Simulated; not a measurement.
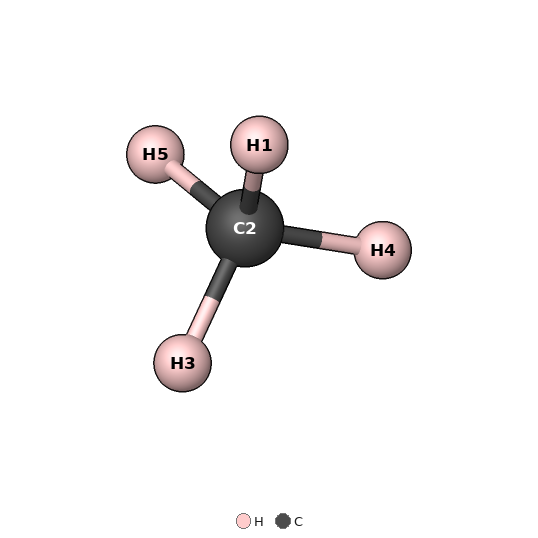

Harmonic vibrations computed with RKS PBE0-D4/def2-TZVP at a stationary point of the same level.

Question: Is this a minimum or a saddle point?

Answer: A minimum: no imaginary frequency, and the lowest mode lies at 1326 cm⁻¹.

Question: How many vibrational modes are there, and where do they lie?

Answer: 9 modes: 1326, 1326, 1326, 1551, 1551, 3047, 3168, 3168, 3168 cm⁻¹.

Time and hardware: the PBE0-D4/def2-TZVP vibrational analysis behind this (5 atoms in its input) took 1.8 s on 2 threads of AMD EPYC 9R45. The host was shared, so the time is rough. The program was a development build.
